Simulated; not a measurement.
**CFLiO$_{2}$ (SMILES O=C=[O+][Li-][F]): density, localisation and related maps**

```xyz
5

C    -0.0037   -0.0448   -1.4523
F    -0.0035    0.4545    2.7941
Li    0.0026   -0.4713    1.5517
O    -0.0089    0.4737   -2.4982
O     0.0017   -0.5850   -0.4004
```

Geometry: BLYP-D3(BJ)/def2-SVP.

The calculation used isolated molecule in a Gaussian basis; Kohn-Sham density functional theory, functional PBE0.

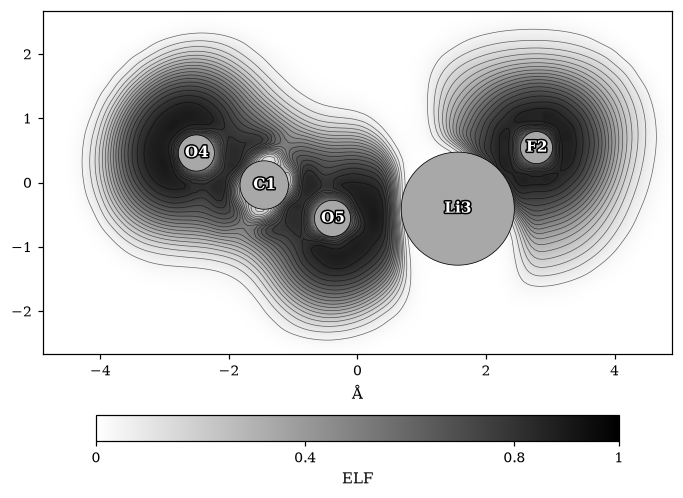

Figure 1. Electron localisation function on the molecular plane. Grey discs cover the atomic cores.

Question: What does the map show?

Answer:
- The section cuts through C, F, Li and O sites.
- C–O (1.17 Å): the ELF peaks at about 0.85 between the atoms; a multiple bond.
- Li–F (1.55 Å): the ELF peaks at about 0.85 in the valence shell of F, 0.5 Å from its nucleus, and is about 0.55 at the midpoint (a largely ionic contact).
- Li–O (1.96 Å): the ELF peaks at about 0.90 in the valence shell of O, 0.6 Å from its nucleus, and falls to about 0 next to Li; an ionic contact with no shared pair.
- The ELF also peaks beside O4, away from the bonds: lone-pair regions.

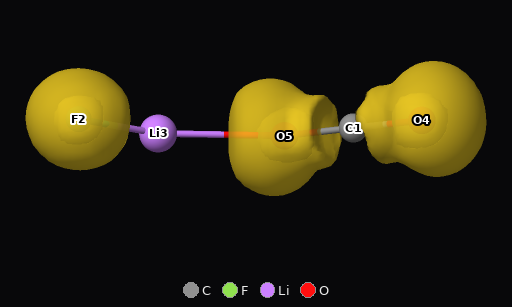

Figure 2. Isosurface of the ELF at 0.75 (yellow), seen from one side. Only the valence region is drawn (cores and ρ < 0.01 e/Å³ removed).

Question: What do the ELF domains correspond to?

Answer: At this value the surface marks out two regions on O in which the atom's valence shell and bonds are merged and one region wrapped around F (its valence shell).

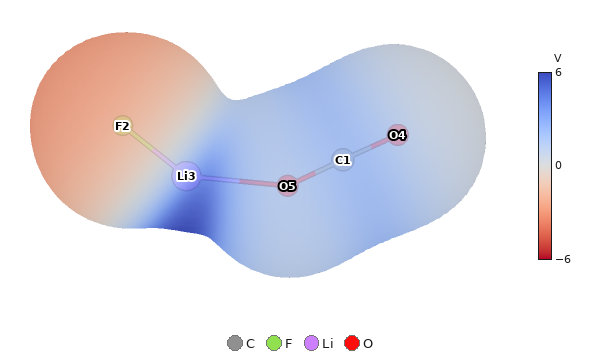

Figure 3. The electrostatic potential painted on the density surface at 0.001 e/bohr³, seen across its widest extent; the colour scale runs from red (negative) to blue (positive).

Question: Describe the electrostatic potential map.

Answer: The most negative region (about −2.9 V, or −67 kcal/mol for a unit charge) lies over F2, the most positive (about +5.8 V, or +134 kcal/mol for a unit charge) over Li3.

Timing: the run behind this (5 atoms in its input) took 5.1 s of wall time on one thread of Arm Neoverse V1. The command was `dft run input.yaml --threads 1 --pin off --max-ram 2610MiB --events-out events.jsonl --progress --plain --runs-dir runs`. The host was shared with other jobs. The program was a development build.
